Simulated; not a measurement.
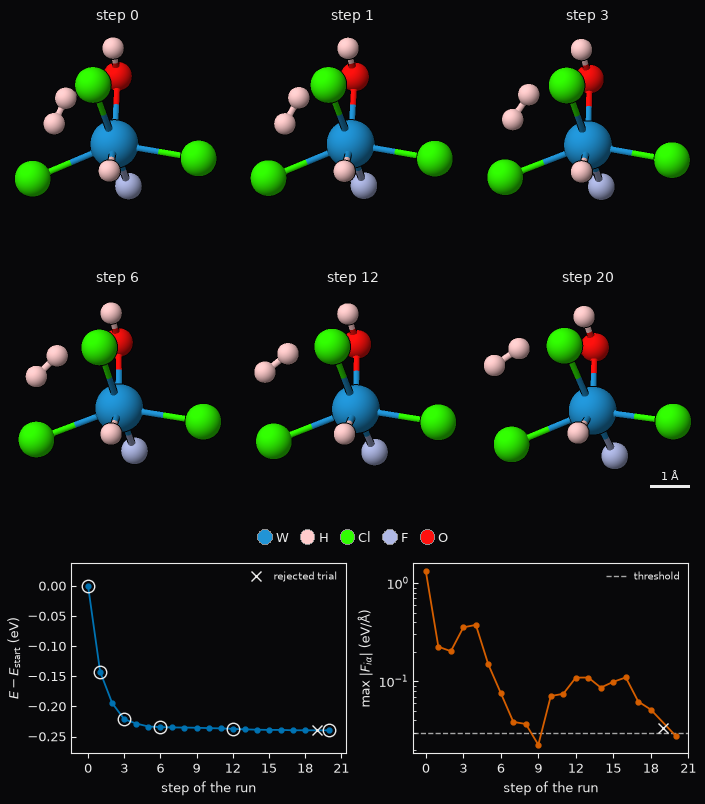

Frames of a relaxation of WH4OCl3F, marked on the history of the run. The picture is a ball-and-stick view, seen from a free direction.

The run was meant to prepare an end point of a later path (reaction) calculation, from a guessed geometry; whether the relaxed structure still is that end point isn't judged here.

These are results of an electronic-structure code, RKS PBE-D4/def2-SVP, not measurements.

Input
```yaml
crystal:
  periodic: [false, false, false]
  atoms:
    - { symbol: W, position_ang: [0.202413, 0.410406, -0.129909] }
    - { symbol: H, position_ang: [-0.128678, -0.430948, 2.657138] }
    - { symbol: Cl, position_ang: [2.485491, 0.101628, -0.953128] }
    - { symbol: Cl, position_ang: [-0.319926, 2.186973, -1.4729] }
    - { symbol: F, position_ang: [-1.507394, 0.636072, 0.639354] }
    - { symbol: Cl, position_ang: [-0.105074, -1.834725, 0.206212] }
    - { symbol: H, position_ang: [0.348835, -0.207939, -1.681612] }
    - { symbol: O, position_ang: [1.325547, 1.211421, 1.193576] }
    - { symbol: H, position_ang: [2.283831, 1.234242, 0.928108] }
    - { symbol: H, position_ang: [0.361453, 0.06907, 2.83156] }
basis:
  gaussian: { orbitals: def2-SVP }
hamiltonian:
  xc: pbe
  dispersion: d4
relax:
  f_tol: 0.03
  max_steps: 50
```

Launched with:
```bash
dft run input.yaml --threads 4 --pin off --max-ram 5120MiB --backend cpu --events-out ev --progress --plain --runs-dir out
```

What happens along the run?

After 19 accepted moves (20 points after the start) the energy has fallen by 0.240 eV. Largest force component: 1.3 eV/Å at the start, 0.028 eV/Å at the end. The line search rejected the trial step at point 19 of the run, counted from 0. The forces were under the threshold at step 9 (counted from 0), but the run went on from there. The atom that moves furthest after the best rigid fit is H2 (0.98 Å). By element the largest moves are H 0.98 Å, F 0.54 Å, Cl 0.45 Å, O 0.30 Å, W 0.28 Å. Some distances before and after: W1–H2 2.930 → 4.014 Å, W1–H10 2.985 → 3.800 Å, H2–H10 0.722 → 0.768 Å, W1–O8 1.912 → 1.873 Å. Bond angles that change, for instance: Cl6–W1–O8 112.8° → 106.7°, Cl4–W1–O8 102.4° → 106.1°, Cl4–W1–Cl6 144.7° → 147.2°. The run took 54 s on 4 threads of Arm Neoverse V2 (shared host), peak memory 0.21 GiB. From step 0 to 1: H2 moves most (0.20 Å), energy −0.142 eV. From step 1 to 3: H2 moves most (0.39 Å), energy −0.079 eV. From step 3 to 6: H2 moves most (0.25 Å), energy −0.013 eV. From step 6 to 12: H2 moves most (0.21 Å), energy −0.003 eV. From step 12 to 20: H2 moves most (0.26 Å), energy −0.002 eV.

```json
{"step": "0", "E − E(0), eV": "0.0000", "largest force component, eV/Å": "1.3154", "note": ""}
{"step": "1", "E − E(0), eV": "-0.1424", "largest force component, eV/Å": "0.2250", "note": ""}
{"step": "2", "E − E(0), eV": "-0.1945", "largest force component, eV/Å": "0.2026", "note": ""}
{"step": "3", "E − E(0), eV": "-0.2214", "largest force component, eV/Å": "0.3542", "note": ""}
{"step": "4", "E − E(0), eV": "-0.2285", "largest force component, eV/Å": "0.3754", "note": ""}
{"step": "5", "E − E(0), eV": "-0.2334", "largest force component, eV/Å": "0.1484", "note": ""}
{"step": "6", "E − E(0), eV": "-0.2343", "largest force component, eV/Å": "0.0758", "note": ""}
{"step": "7", "E − E(0), eV": "-0.2350", "largest force component, eV/Å": "0.0386", "note": ""}
{"step": "8", "E − E(0), eV": "-0.2351", "largest force component, eV/Å": "0.0367", "note": ""}
{"step": "9", "E − E(0), eV": "-0.2355", "largest force component, eV/Å": "0.0226", "note": ""}
{"step": "10", "E − E(0), eV": "-0.2361", "largest force component, eV/Å": "0.0707", "note": ""}
{"step": "11", "E − E(0), eV": "-0.2365", "largest force component, eV/Å": "0.0746", "note": ""}
{"step": "12", "E − E(0), eV": "-0.2373", "largest force component, eV/Å": "0.1090", "note": ""}
{"step": "13", "E − E(0), eV": "-0.2381", "largest force component, eV/Å": "0.1092", "note": ""}
{"step": "14", "E − E(0), eV": "-0.2387", "largest force component, eV/Å": "0.0863", "note": ""}
{"step": "15", "E − E(0), eV": "-0.2390", "largest force component, eV/Å": "0.0988", "note": ""}
{"step": "16", "E − E(0), eV": "-0.2390", "largest force component, eV/Å": "0.1095", "note": ""}
{"step": "17", "E − E(0), eV": "-0.2397", "largest force component, eV/Å": "0.0622", "note": ""}
{"step": "18", "E − E(0), eV": "-0.2397", "largest force component, eV/Å": "0.0516", "note": ""}
{"step": "19", "E − E(0), eV": "-0.2396", "largest force component, eV/Å": "0.0336", "note": "rejected"}
{"step": "20", "E − E(0), eV": "-0.2398", "largest force component, eV/Å": "0.0278", "note": ""}
```

Limits of the set-up: the start holds two separate molecules, 2.2 Å apart at their closest, whose relative position is a soft coordinate.
